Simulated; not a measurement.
# Ionisation energy of honeycomb BAs under 2H-MoTe₂

Honeycomb BAs under 2H-MoTe₂ between vacuum on both sides (PBE-D3(BJ), 18 × 18 k-points in the plane). The curve is the electrostatic potential energy of an electron, averaged over planes parallel to the surface; zero is the valence edge.

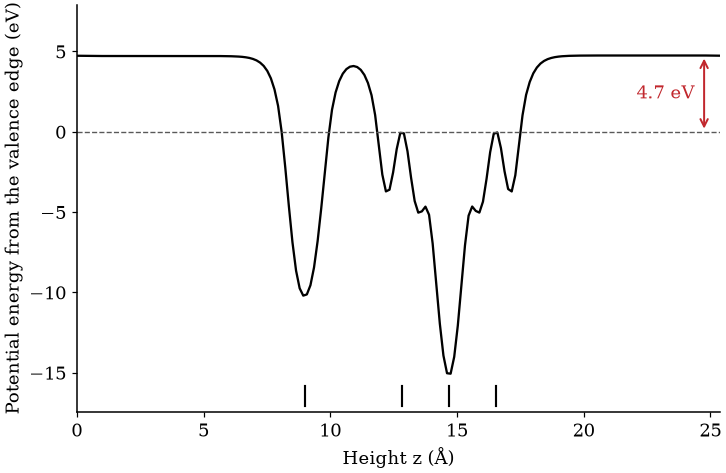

Away from the layers the potential is flat, and its height above the valence edge is the ionisation energy: 4.7 eV on both faces. The ticks at the foot mark the four atomic layers, 7.5 Å from the first to the last. Near the atoms the curve depends on how their cores are smoothed; only its flat parts count here. PBE puts the valence edge too high as a rule, so measured ionisation energies tend to be larger. Both sheets share one cell in the plane, so at least one of them is strained.

Unless a measurement is named, the values are calculated.

Cost of the run (SCF, bands and DOS, PBE-D3(BJ), BTe2MoAs, 5 atoms, k-mesh 18×18×1, cutoff 420 eV): 61 s of wall time on 2 threads of Arm Neoverse N1, shared host.
